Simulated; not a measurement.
Run report: ZnH4O2, molecular dynamics (part 1 of 3)

System: ZnH4O2.
Method: RKS B3LYP-D4/def2-SVP.

It belongs to a series of runs on one base structure; here: dynamics from the highest image of the converged band. Figures and captions count atoms from 1; the log counts them from 0 in places.

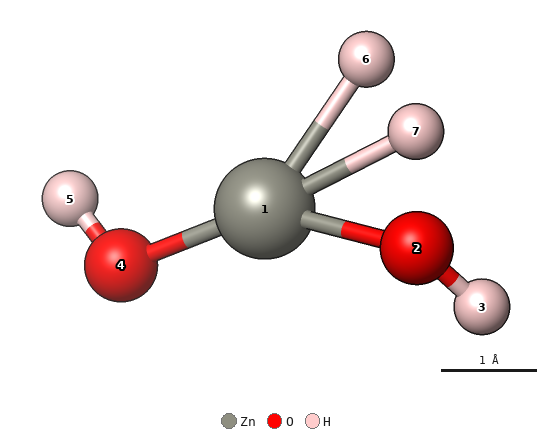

Figure 1. The input geometry (ball-and-stick view, seen at a tilt; atoms are numbered from 1 in the order of the input). Sticks mark near contacts. Bond lengths as drawn: H–O 0.97 Å, H–Zn 1.89 to 1.91 Å and O–Zn 1.79 to 1.94 Å.

The input
```yaml
crystal:
  periodic: [false, false, false]
  atoms:
    - { symbol: Zn, position_ang: [0.248024, -0.206824, -0.020755] }
    - { symbol: O, position_ang: [0.029257, 0.153296, 1.874819] }
    - { symbol: H, position_ang: [-0.596859, -0.317587, 2.446226] }
    - { symbol: O, position_ang: [-0.496582, -0.251835, -1.647888] }
    - { symbol: H, position_ang: [0.129153, -0.477557, -2.348435] }
    - { symbol: H, position_ang: [1.872815, -0.59813, 0.912884] }
    - { symbol: H, position_ang: [1.192293, -0.341963, 1.610949] }
basis:
  gaussian: { orbitals: def2-SVP }
hamiltonian:
  xc: b3lyp
  dispersion: d4
md:
  timestep: 0.5
  n_steps: 200
  ensemble: nve
  temperature: 300.0
  initial_velocities: maxwell_boltzmann
  seed: 3282
```

Machine: 1 thread of Arm Neoverse V2, 24 GiB of memory available, shared host.

Launched with:
```bash
dft run input.yaml --threads 1 --pin off --max-ram 2048MiB --backend cpu --events-out ev --progress --plain --runs-dir out
```

The program's output
```
Engine: dft, aarch64-unknown-linux-gnu
Functional definition: B3LYP
  parameter a0 = 0.2
  parameter ax = 0.72
  parameter ac = 0.81
  exchange = (1 - a0 - ax)*slater_x + ax*b88_x + a0*exact_x
  correlation = (1 - ac)*vwn_rpa_c + ac*lyp_c
818 factors; integrals over basis functions are off by at most 4.0e-4 eV
mean field evaluation 1: about -52557.8147 eV, gradient 8.1e1 eV
mean field evaluation 2: about -52504.4328 eV, gradient 1.8e2 eV
mean field evaluation 4: about -52568.5661 eV, gradient 1.8e1 eV
mean field evaluation 8: about -52569.1690 eV, gradient 2.4e-1 eV
mean field evaluation 16: about -52569.1692 eV, gradient 6.7e-5 eV
mean field -52569.16915057 eV, -1931.8813336208 hartree, gradient 6.7e-5 eV, S^2 0.000000; 0 other end points of the search recorded, 0 dependent functions left out
the calculation of the forces begins
reference -52569.16938926 eV, -1931.8813423926 hartree; 25, 25 occupied and 54, 54 virtual orbitals, 818 factors
md step     0: t =     0.00 fs  T =   300.0 K  F+E_penalty+E_count = -52569.30922429 eV  E_kin = 0.193890 eV  conserved = -52569.11533430 eV  (25 SCF iters)
these checks for a lower state are left out or cut short: starts, cluster_reference, orbital_swaps, neighbouring_geometries, increment
818 factors; integrals over basis functions are off by at most 4.0e-4 eV
mean field -52569.16410970 eV, -1931.8811483721 hartree, gradient 1.9e-5 eV, S^2 0.000000; 0 other end points of the search recorded, 0 dependent functions left out
the calculation of the forces begins
reference -52569.16434836 eV, -1931.8811571428 hartree; 25, 25 occupied and 54, 54 virtual orbitals, 818 factors
md step     1: t =     0.50 fs  T =   293.5 K  F+E_penalty+E_count = -52569.30489552 eV  E_kin = 0.189686 eV  conserved = -52569.11520905 eV  (31 SCF iters, 3 dispersion substeps)
[... from here on the SCF iterations and repeated set-up lines of each step are left out, up to the last step ...]
md step     2: t =     1.00 fs  T =   276.8 K  F+E_penalty+E_count = -52569.29376731 eV  E_kin = 0.178871 eV  conserved = -52569.11489588 eV  (32 SCF iters, 3 dispersion substeps)
md step     3: t =     1.50 fs  T =   256.9 K  F+E_penalty+E_count = -52569.28060886 eV  E_kin = 0.166057 eV  conserved = -52569.11455218 eV  (31 SCF iters, 3 dispersion substeps)
md step     4: t =     2.00 fs  T =   241.8 K  F+E_penalty+E_count = -52569.27064314 eV  E_kin = 0.156276 eV  conserved = -52569.11436726 eV  (31 SCF iters, 3 dispersion substeps)
md step     5: t =     2.50 fs  T =   235.6 K  F+E_penalty+E_count = -52569.26669900 eV  E_kin = 0.152263 eV  conserved = -52569.11443597 eV  (32 SCF iters, 3 dispersion substeps)
md step     6: t =     3.00 fs  T =   236.9 K  F+E_penalty+E_count = -52569.26777719 eV  E_kin = 0.153083 eV  conserved = -52569.11469441 eV  (32 SCF iters, 3 dispersion substeps)
md step     7: t =     3.50 fs  T =   239.8 K  F+E_penalty+E_count = -52569.26998052 eV  E_kin = 0.155005 eV  conserved = -52569.11497523 eV  (31 SCF iters, 3 dispersion substeps)
md step     8: t =     4.00 fs  T =   238.1 K  F+E_penalty+E_count = -52569.26902077 eV  E_kin = 0.153896 eV  conserved = -52569.11512438 eV  (32 SCF iters, 3 dispersion substeps)
md step     9: t =     4.50 fs  T =   228.2 K  F+E_penalty+E_count = -52569.26259409 eV  E_kin = 0.147517 eV  conserved = -52569.11507663 eV  (32 SCF iters, 3 dispersion substeps)
md step    10: t =     5.00 fs  T =   211.3 K  F+E_penalty+E_count = -52569.25144541 eV  E_kin = 0.136585 eV  conserved = -52569.11486017 eV  (32 SCF iters, 3 dispersion substeps)
md step    11: t =     5.50 fs  T =   192.5 K  F+E_penalty+E_count = -52569.23896549 eV  E_kin = 0.124398 eV  conserved = -52569.11456761 eV  (31 SCF iters, 3 dispersion substeps)
md step    12: t =     6.00 fs  T =   178.6 K  F+E_penalty+E_count = -52569.22974183 eV  E_kin = 0.115422 eV  conserved = -52569.11432006 eV  (31 SCF iters, 3 dispersion substeps)
md step    13: t =     6.50 fs  T =   175.5 K  F+E_penalty+E_count = -52569.22765014 eV  E_kin = 0.113427 eV  conserved = -52569.11422345 eV  (31 SCF iters, 3 dispersion substeps)
md step    14: t =     7.00 fs  T =   185.5 K  F+E_penalty+E_count = -52569.23419094 eV  E_kin = 0.119867 eV  conserved = -52569.11432390 eV  (32 SCF iters, 3 dispersion substeps)
md step    15: t =     7.50 fs  T =   206.1 K  F+E_penalty+E_count = -52569.24779849 eV  E_kin = 0.133222 eV  conserved = -52569.11457618 eV  (31 SCF iters, 3 dispersion substeps)
md step    16: t =     8.00 fs  T =   231.6 K  F+E_penalty+E_count = -52569.26455187 eV  E_kin = 0.149690 eV  conserved = -52569.11486155 eV  (28 SCF iters, 3 dispersion substeps)
md step    17: t =     8.50 fs  T =   255.3 K  F+E_penalty+E_count = -52569.28004233 eV  E_kin = 0.165005 eV  conserved = -52569.11503686 eV  (32 SCF iters, 3 dispersion substeps)
md step    18: t =     9.00 fs  T =   273.3 K  F+E_penalty+E_count = -52569.29160253 eV  E_kin = 0.176603 eV  conserved = -52569.11499941 eV  (32 SCF iters, 3 dispersion substeps)
md step    19: t =     9.50 fs  T =   286.5 K  F+E_penalty+E_count = -52569.29988449 eV  E_kin = 0.185142 eV  conserved = -52569.11474259 eV  (32 SCF iters, 3 dispersion substeps)
md step    20: t =    10.00 fs  T =   301.0 K  F+E_penalty+E_count = -52569.30891659 eV  E_kin = 0.194534 eV  conserved = -52569.11438246 eV  (32 SCF iters, 3 dispersion substeps)
md step    21: t =    10.50 fs  T =   325.2 K  F+E_penalty+E_count = -52569.32428140 eV  E_kin = 0.210162 eV  conserved = -52569.11411894 eV  (31 SCF iters, 3 dispersion substeps)
md step    22: t =    11.00 fs  T =   365.1 K  F+E_penalty+E_count = -52569.35007256 eV  E_kin = 0.235949 eV  conserved = -52569.11412332 eV  (31 SCF iters, 3 dispersion substeps)
md step    23: t =    11.50 fs  T =   420.7 K  F+E_penalty+E_count = -52569.38633629 eV  E_kin = 0.271911 eV  conserved = -52569.11442490 eV  (30 SCF iters, 3 dispersion substeps)
md step    24: t =    12.00 fs  T =   485.5 K  F+E_penalty+E_count = -52569.42866109 eV  E_kin = 0.313764 eV  conserved = -52569.11489703 eV  (31 SCF iters, 3 dispersion substeps)
md step    25: t =    12.50 fs  T =   549.0 K  F+E_penalty+E_count = -52569.47013843 eV  E_kin = 0.354795 eV  conserved = -52569.11534371 eV  (31 SCF iters, 3 dispersion substeps)
md step    26: t =    13.00 fs  T =   601.7 K  F+E_penalty+E_count = -52569.50444364 eV  E_kin = 0.388854 eV  conserved = -52569.11559003 eV  (31 SCF iters, 3 dispersion substeps)
md step    27: t =    13.50 fs  T =   639.1 K  F+E_penalty+E_count = -52569.52860193 eV  E_kin = 0.413076 eV  conserved = -52569.11552551 eV  (31 SCF iters, 3 dispersion substeps)
md step    28: t =    14.00 fs  T =   664.5 K  F+E_penalty+E_count = -52569.54461791 eV  E_kin = 0.429484 eV  conserved = -52569.11513432 eV  (31 SCF iters, 3 dispersion substeps)
md step    29: t =    14.50 fs  T =   688.3 K  F+E_penalty+E_count = -52569.55940646 eV  E_kin = 0.444851 eV  conserved = -52569.11455554 eV  (30 SCF iters, 3 dispersion substeps)
md step    30: t =    15.00 fs  T =   724.5 K  F+E_penalty+E_count = -52569.58232363 eV  E_kin = 0.468222 eV  conserved = -52569.11410124 eV  (30 SCF iters, 3 dispersion substeps)
md step    31: t =    15.50 fs  T =   783.3 K  F+E_penalty+E_count = -52569.62035320 eV  E_kin = 0.506242 eV  conserved = -52569.11411166 eV  (31 SCF iters, 3 dispersion substeps)
md step    32: t =    16.00 fs  T =   864.2 K  F+E_penalty+E_count = -52569.67320407 eV  E_kin = 0.558518 eV  conserved = -52569.11468571 eV  (31 SCF iters, 3 dispersion substeps)
md step    33: t =    16.50 fs  T =   953.9 K  F+E_penalty+E_count = -52569.73207190 eV  E_kin = 0.616515 eV  conserved = -52569.11555652 eV  (31 SCF iters, 3 dispersion substeps)
md step    34: t =    17.00 fs  T =  1032.7 K  F+E_penalty+E_count = -52569.78371712 eV  E_kin = 0.667445 eV  conserved = -52569.11627256 eV  (31 SCF iters, 3 dispersion substeps)
md step    35: t =    17.50 fs  T =  1084.2 K  F+E_penalty+E_count = -52569.81724764 eV  E_kin = 0.700744 eV  conserved = -52569.11650396 eV  (27 SCF iters, 3 dispersion substeps)
md step    36: t =    18.00 fs  T =  1103.2 K  F+E_penalty+E_count = -52569.82918634 eV  E_kin = 0.712988 eV  conserved = -52569.11619796 eV  (30 SCF iters, 3 dispersion substeps)
md step    37: t =    18.50 fs  T =  1096.7 K  F+E_penalty+E_count = -52569.82435291 eV  E_kin = 0.708801 eV  conserved = -52569.11555158 eV  (31 SCF iters, 3 dispersion substeps)
md step    38: t =    19.00 fs  T =  1080.0 K  F+E_penalty+E_count = -52569.81287404 eV  E_kin = 0.697989 eV  conserved = -52569.11488496 eV  (30 SCF iters, 3 dispersion substeps)
md step    39: t =    19.50 fs  T =  1068.8 K  F+E_penalty+E_count = -52569.80524191 eV  E_kin = 0.690757 eV  conserved = -52569.11448464 eV  (30 SCF iters, 3 dispersion substeps)
md step    40: t =    20.00 fs  T =  1072.8 K  F+E_penalty+E_count = -52569.80783419 eV  E_kin = 0.693355 eV  conserved = -52569.11447877 eV  (30 SCF iters, 3 dispersion substeps)
md step    41: t =    20.50 fs  T =  1092.5 K  F+E_penalty+E_count = -52569.82086512 eV  E_kin = 0.706063 eV  conserved = -52569.11480245 eV  (31 SCF iters, 3 dispersion substeps)
md step    42: t =    21.00 fs  T =  1120.3 K  F+E_penalty+E_count = -52569.83931323 eV  E_kin = 0.724039 eV  conserved = -52569.11527373 eV  (30 SCF iters, 3 dispersion substeps)
md step    43: t =    21.50 fs  T =  1145.1 K  F+E_penalty+E_count = -52569.85576606 eV  E_kin = 0.740076 eV  conserved = -52569.11569049 eV  (30 SCF iters, 3 dispersion substeps)
md step    44: t =    22.00 fs  T =  1157.1 K  F+E_penalty+E_count = -52569.86371040 eV  E_kin = 0.747836 eV  conserved = -52569.11587403 eV  (30 SCF iters, 3 dispersion substeps)
md step    45: t =    22.50 fs  T =  1152.3 K  F+E_penalty+E_count = -52569.86045193 eV  E_kin = 0.744760 eV  conserved = -52569.11569151 eV  (30 SCF iters, 3 dispersion substeps)
md step    46: t =    23.00 fs  T =  1135.7 K  F+E_penalty+E_count = -52569.84915746 eV  E_kin = 0.734030 eV  conserved = -52569.11512700 eV  (31 SCF iters, 3 dispersion substeps)
md step    47: t =    23.50 fs  T =  1120.9 K  F+E_penalty+E_count = -52569.83883458 eV  E_kin = 0.724431 eV  conserved = -52569.11440364 eV  (30 SCF iters, 3 dispersion substeps)
md step    48: t =    24.00 fs  T =  1124.3 K  F+E_penalty+E_count = -52569.84063149 eV  E_kin = 0.726657 eV  conserved = -52569.11397473 eV  (31 SCF iters, 3 dispersion substeps)
md step    49: t =    24.50 fs  T =  1155.4 K  F+E_penalty+E_count = -52569.86093836 eV  E_kin = 0.746713 eV  conserved = -52569.11422525 eV  (30 SCF iters, 3 dispersion substeps)
md step    50: t =    25.00 fs  T =  1207.9 K  F+E_penalty+E_count = -52569.89577157 eV  E_kin = 0.780675 eV  conserved = -52569.11509670 eV  (31 SCF iters, 3 dispersion substeps)
md step    51: t =    25.50 fs  T =  1262.0 K  F+E_penalty+E_count = -52569.93171669 eV  E_kin = 0.815631 eV  conserved = -52569.11608524 eV  (31 SCF iters, 3 dispersion substeps)
md step    52: t =    26.00 fs  T =  1294.7 K  F+E_penalty+E_count = -52569.95342010 eV  E_kin = 0.836781 eV  conserved = -52569.11663892 eV  (31 SCF iters, 3 dispersion substeps)
md step    53: t =    26.50 fs  T =  1292.7 K  F+E_penalty+E_count = -52569.95196343 eV  E_kin = 0.835446 eV  conserved = -52569.11651763 eV  (28 SCF iters, 3 dispersion substeps)
md step    54: t =    27.00 fs  T =  1257.8 K  F+E_penalty+E_count = -52569.92874186 eV  E_kin = 0.812891 eV  conserved = -52569.11585049 eV  (30 SCF iters, 3 dispersion substeps)
md step    55: t =    27.50 fs  T =  1204.8 K  F+E_penalty+E_count = -52569.89368526 eV  E_kin = 0.778691 eV  conserved = -52569.11499413 eV  (31 SCF iters, 3 dispersion substeps)
md step    56: t =    28.00 fs  T =  1153.4 K  F+E_penalty+E_count = -52569.85980445 eV  E_kin = 0.745457 eV  conserved = -52569.11434751 eV  (31 SCF iters, 3 dispersion substeps)
md step    57: t =    28.50 fs  T =  1118.5 K  F+E_penalty+E_count = -52569.83704511 eV  E_kin = 0.722883 eV  conserved = -52569.11416234 eV  (30 SCF iters, 3 dispersion substeps)
md step    58: t =    29.00 fs  T =  1104.6 K  F+E_penalty+E_count = -52569.82835341 eV  E_kin = 0.713911 eV  conserved = -52569.11444206 eV  (30 SCF iters, 3 dispersion substeps)
md step    59: t =    29.50 fs  T =  1105.6 K  F+E_penalty+E_count = -52569.82951189 eV  E_kin = 0.714524 eV  conserved = -52569.11498834 eV  (31 SCF iters, 3 dispersion substeps)
md step    60: t =    30.00 fs  T =  1108.7 K  F+E_penalty+E_count = -52569.83211835 eV  E_kin = 0.716582 eV  conserved = -52569.11553620 eV  (31 SCF iters, 3 dispersion substeps)
md step    61: t =    30.50 fs  T =  1101.5 K  F+E_penalty+E_count = -52569.82774549 eV  E_kin = 0.711896 eV  conserved = -52569.11584929 eV  (31 SCF iters, 3 dispersion substeps)
md step    62: t =    31.00 fs  T =  1076.9 K  F+E_penalty+E_count = -52569.81174073 eV  E_kin = 0.695984 eV  conserved = -52569.11575682 eV  (31 SCF iters, 3 dispersion substeps)
md step    63: t =    31.50 fs  T =  1037.8 K  F+E_penalty+E_count = -52569.78591892 eV  E_kin = 0.670715 eV  conserved = -52569.11520416 eV  (32 SCF iters, 3 dispersion substeps)
md step    64: t =    32.00 fs  T =   997.7 K  F+E_penalty+E_count = -52569.75916839 eV  E_kin = 0.644793 eV  conserved = -52569.11437543 eV  (32 SCF iters, 3 dispersion substeps)
md step    65: t =    32.50 fs  T =   975.7 K  F+E_penalty+E_count = -52569.74432808 eV  E_kin = 0.630604 eV  conserved = -52569.11372415 eV  (32 SCF iters, 3 dispersion substeps)
md step    66: t =    33.00 fs  T =   986.4 K  F+E_penalty+E_count = -52569.75121075 eV  E_kin = 0.637486 eV  conserved = -52569.11372461 eV  (31 SCF iters, 3 dispersion substeps)
md step    67: t =    33.50 fs  T =  1029.3 K  F+E_penalty+E_count = -52569.77966544 eV  E_kin = 0.665216 eV  conserved = -52569.11444979 eV  (31 SCF iters, 3 dispersion substeps)
md step    68: t =    34.00 fs  T =  1088.0 K  F+E_penalty+E_count = -52569.81862344 eV  E_kin = 0.703164 eV  conserved = -52569.11545979 eV  (31 SCF iters, 3 dispersion substeps)
md step    69: t =    34.50 fs  T =  1139.6 K  F+E_penalty+E_count = -52569.85265737 eV  E_kin = 0.736506 eV  conserved = -52569.11615133 eV  (30 SCF iters, 3 dispersion substeps)
md step    70: t =    35.00 fs  T =  1167.9 K  F+E_penalty+E_count = -52569.87103066 eV  E_kin = 0.754841 eV  conserved = -52569.11619002 eV  (31 SCF iters, 3 dispersion substeps)
md step    71: t =    35.50 fs  T =  1171.7 K  F+E_penalty+E_count = -52569.87293417 eV  E_kin = 0.757286 eV  conserved = -52569.11564867 eV  (31 SCF iters, 3 dispersion substeps)
md step    72: t =    36.00 fs  T =  1163.0 K  F+E_penalty+E_count = -52569.86654875 eV  E_kin = 0.751656 eV  conserved = -52569.11489284 eV  (29 SCF iters, 3 dispersion substeps)
md step    73: t =    36.50 fs  T =  1159.1 K  F+E_penalty+E_count = -52569.86349205 eV  E_kin = 0.749130 eV  conserved = -52569.11436229 eV  (31 SCF iters, 3 dispersion substeps)
md step    74: t =    37.00 fs  T =  1172.5 K  F+E_penalty+E_count = -52569.87208640 eV  E_kin = 0.757761 eV  conserved = -52569.11432503 eV  (31 SCF iters, 3 dispersion substeps)
md step    75: t =    37.50 fs  T =  1204.4 K  F+E_penalty+E_count = -52569.89314299 eV  E_kin = 0.778383 eV  conserved = -52569.11476042 eV  (31 SCF iters, 3 dispersion substeps)
md step    76: t =    38.00 fs  T =  1245.1 K  F+E_penalty+E_count = -52569.92015279 eV  E_kin = 0.804728 eV  conserved = -52569.11542468 eV  (31 SCF iters, 3 dispersion substeps)
md step    77: t =    38.50 fs  T =  1279.4 K  F+E_penalty+E_count = -52569.94291746 eV  E_kin = 0.826886 eV  conserved = -52569.11603138 eV  (29 SCF iters, 3 dispersion substeps)
md step    78: t =    39.00 fs  T =  1293.0 K  F+E_penalty+E_count = -52569.95204583 eV  E_kin = 0.835688 eV  conserved = -52569.11635831 eV  (29 SCF iters, 3 dispersion substeps)
md step    79: t =    39.50 fs  T =  1278.6 K  F+E_penalty+E_count = -52569.94259674 eV  E_kin = 0.826340 eV  conserved = -52569.11625642 eV  (29 SCF iters, 3 dispersion substeps)
md step    80: t =    40.00 fs  T =  1239.1 K  F+E_penalty+E_count = -52569.91648168 eV  E_kin = 0.800813 eV  conserved = -52569.11566820 eV  (30 SCF iters, 3 dispersion substeps)
md step    81: t =    40.50 fs  T =  1189.0 K  F+E_penalty+E_count = -52569.88317661 eV  E_kin = 0.768447 eV  conserved = -52569.11472953 eV  (29 SCF iters, 3 dispersion substeps)
md step    82: t =    41.00 fs  T =  1150.4 K  F+E_penalty+E_count = -52569.85734199 eV  E_kin = 0.743503 eV  conserved = -52569.11383918 eV  (30 SCF iters, 3 dispersion substeps)
md step    83: t =    41.50 fs  T =  1143.6 K  F+E_penalty+E_count = -52569.85258894 eV  E_kin = 0.739088 eV  conserved = -52569.11350052 eV  (30 SCF iters, 3 dispersion substeps)
md step    84: t =    42.00 fs  T =  1176.0 K  F+E_penalty+E_count = -52569.87397425 eV  E_kin = 0.760030 eV  conserved = -52569.11394387 eV  (29 SCF iters, 3 dispersion substeps)
md step    85: t =    42.50 fs  T =  1237.5 K  F+E_penalty+E_count = -52569.91469872 eV  E_kin = 0.799801 eV  conserved = -52569.11489724 eV  (29 SCF iters, 3 dispersion substeps)
md step    86: t =    43.00 fs  T =  1306.5 K  F+E_penalty+E_count = -52569.96016593 eV  E_kin = 0.844369 eV  conserved = -52569.11579736 eV  (29 SCF iters, 3 dispersion substeps)
md step    87: t =    43.50 fs  T =  1362.0 K  F+E_penalty+E_count = -52569.99644422 eV  E_kin = 0.880251 eV  conserved = -52569.11619300 eV  (30 SCF iters, 3 dispersion substeps)
md step    88: t =    44.00 fs  T =  1394.4 K  F+E_penalty+E_count = -52570.01719316 eV  E_kin = 0.901208 eV  conserved = -52569.11598489 eV  (30 SCF iters, 3 dispersion substeps)
md step    89: t =    44.50 fs  T =  1407.9 K  F+E_penalty+E_count = -52570.02532840 eV  E_kin = 0.909920 eV  conserved = -52569.11540795 eV  (29 SCF iters, 3 dispersion substeps)
md step    90: t =    45.00 fs  T =  1415.2 K  F+E_penalty+E_count = -52570.02950102 eV  E_kin = 0.914640 eV  conserved = -52569.11486071 eV  (29 SCF iters, 3 dispersion substeps)
md step    91: t =    45.50 fs  T =  1428.7 K  F+E_penalty+E_count = -52570.03801854 eV  E_kin = 0.923351 eV  conserved = -52569.11466771 eV  (29 SCF iters, 3 dispersion substeps)
md step    92: t =    46.00 fs  T =  1452.8 K  F+E_penalty+E_count = -52570.05386114 eV  E_kin = 0.938959 eV  conserved = -52569.11490201 eV  (28 SCF iters, 3 dispersion substeps)
md step    93: t =    46.50 fs  T =  1482.4 K  F+E_penalty+E_count = -52570.07345130 eV  E_kin = 0.958053 eV  conserved = -52569.11539841 eV  (30 SCF iters, 3 dispersion substeps)
md step    94: t =    47.00 fs  T =  1505.7 K  F+E_penalty+E_count = -52570.08906778 eV  E_kin = 0.973157 eV  conserved = -52569.11591028 eV  (30 SCF iters, 3 dispersion substeps)
md step    95: t =    47.50 fs  T =  1510.8 K  F+E_penalty+E_count = -52570.09268533 eV  E_kin = 0.976452 eV  conserved = -52569.11623343 eV  (30 SCF iters, 3 dispersion substeps)
md step    96: t =    48.00 fs  T =  1490.2 K  F+E_penalty+E_count = -52570.07933845 eV  E_kin = 0.963117 eV  conserved = -52569.11622096 eV  (30 SCF iters, 3 dispersion substeps)
md step    97: t =    48.50 fs  T =  1444.7 K  F+E_penalty+E_count = -52570.04952592 eV  E_kin = 0.933736 eV  conserved = -52569.11578959 eV  (29 SCF iters, 3 dispersion substeps)
md step    98: t =    49.00 fs  T =  1385.4 K  F+E_penalty+E_count = -52570.01038726 eV  E_kin = 0.895384 eV  conserved = -52569.11500358 eV  (29 SCF iters, 3 dispersion substeps)
md step    99: t =    49.50 fs  T =  1331.0 K  F+E_penalty+E_count = -52569.97438329 eV  E_kin = 0.860203 eV  conserved = -52569.11418066 eV  (29 SCF iters, 3 dispersion substeps)
md step   100: t =    50.00 fs  T =  1300.3 K  F+E_penalty+E_count = -52569.95420837 eV  E_kin = 0.840410 eV  conserved = -52569.11379814 eV  (29 SCF iters, 3 dispersion substeps)
md step   101: t =    50.50 fs  T =  1302.0 K  F+E_penalty+E_count = -52569.95561511 eV  E_kin = 0.841478 eV  conserved = -52569.11413715 eV  (30 SCF iters, 3 dispersion substeps)
```

The B3LYP-D4/def2-SVP dynamics run behind this (7 atoms in its input) took 8.6 min of wall time on one thread of Arm Neoverse V2. The machine was shared with other jobs. The program was a development build.
